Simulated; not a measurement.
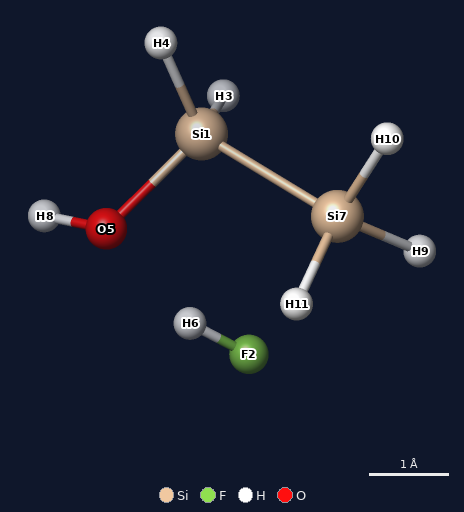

Starting structure of Si₂H₇OF. Style: ball-and-stick. Shown at a tilt.

The run was meant to prepare an end point of a later path (reaction) calculation, from a guessed geometry; whether the relaxed structure still is that end point isn't judged here.

The calculation used UKS B3LYP/def2-SVP.

Input
```yaml
crystal:
  periodic: [false, false, false]
  atoms:
    - { symbol: Si, position_ang: [-0.714595, 0.685774, 0.45186] }
    - { symbol: F, position_ang: [0.142964, -2.100865, -0.18098] }
    - { symbol: H, position_ang: [-2.132758, 0.353408, 0.118178] }
    - { symbol: H, position_ang: [-0.699213, 2.075438, 1.000696] }
    - { symbol: O, position_ang: [-0.145112, -0.380863, 1.663164] }
    - { symbol: H, position_ang: [0.210178, -1.587868, 0.584558] }
    - { symbol: Si, position_ang: [0.7526, 0.379556, -1.235866] }
    - { symbol: H, position_ang: [-0.706436, -0.546674, 2.431749] }
    - { symbol: H, position_ang: [0.226845, -0.486707, -2.321307] }
    - { symbol: H, position_ang: [1.025048, 1.729157, -1.832228] }
    - { symbol: H, position_ang: [2.040477, -0.120457, -0.680026] }
magnetization:
  spin_polarized: true
basis:
  gaussian: { orbitals: def2-SVP }
hamiltonian:
  xc: b3lyp
relax:
  f_tol: 0.03
  max_steps: 50
output:
  orbitals: {}
```

Run as
```bash
dft run input.yaml --threads 4 --pin off --max-ram 5120MiB --backend cpu --events-out ev --progress --plain --runs-dir out
```

What does the optimiser find from here?

The largest move after the best rigid fit is that of F2, 0.66 Å. Largest moves by element: F 0.66 Å, H 0.57 Å, O 0.47 Å, Si 0.11 Å. Some distances before and after: Si1–Si7 2.257 → 2.353 Å, F2–H6 0.924 → 0.947 Å, Si1–O5 1.712 → 1.706 Å. Bond angles that change, for instance: O5–Si1–Si7 103.2° → 107.2°, H3–Si1–Si7 114.8° → 112.0°. Among other motions, groups turn about Si1–Si7 by about 30°. Over 19 accepted moves (20 points after the start) the energy falls by 3.93 kcal/mol. Largest force component: 1.4 eV/Å at the start, 0.025 eV/Å at the end. The line search rejected the trial step at point 16 of the run, counted from 0. The forces were under the threshold at step 7 (counted from 0), but the run went on from there.

History of the run:

```
step  E − E(0), kcal/mol  largest force component, eV/Å      note
   0                0.00                         1.4171          
   1               -3.37                         0.2011          
   2               -3.61                         0.1134          
   3               -3.69                         0.0716          
   4               -3.71                         0.0921          
   5               -3.77                         0.0358          
   6               -3.77                         0.1291          
   7               -3.83                         0.0255          
   8               -3.84                         0.0888          
   9               -3.85                         0.0759          
  10               -3.86                         0.0426          
  11               -3.88                         0.0582          
  12               -3.88                         0.0950          
  13               -3.89                         0.0719          
  14               -3.89                         0.0412          
  15               -3.90                         0.0695          
  16               -3.90                         0.1131  rejected
  17               -3.91                         0.0538          
  18               -3.92                         0.1182          
  19               -3.92                         0.0499          
  20               -3.93                         0.0252
```

The structure at the end:

```xyz
11

Si   -0.6901    0.7704    0.5074
F     0.7232   -2.2819    0.0737
H    -2.1195    0.9247    0.0939
H    -0.3161    1.9928    1.2834
O    -0.5413   -0.5951    1.5190
H     0.2550   -1.8175    0.7536
Si    0.7301    0.4261   -1.3374
H    -1.0973   -0.6512    2.3064
H     0.2143   -0.6423   -2.2317
H     0.7225    1.7233   -2.0851
H     2.1192    0.1504   -0.8835
```

The end point in the same view:

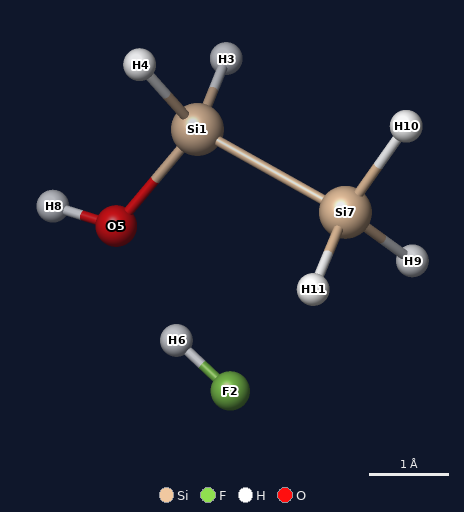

Run time: the B3LYP/def2-SVP relaxation behind this (11 atoms in its input) took 64 s (wall time) on 4 threads of Arm Neoverse N1, with a peak memory of 0.28 GiB. The host was shared, and the program was a development build.
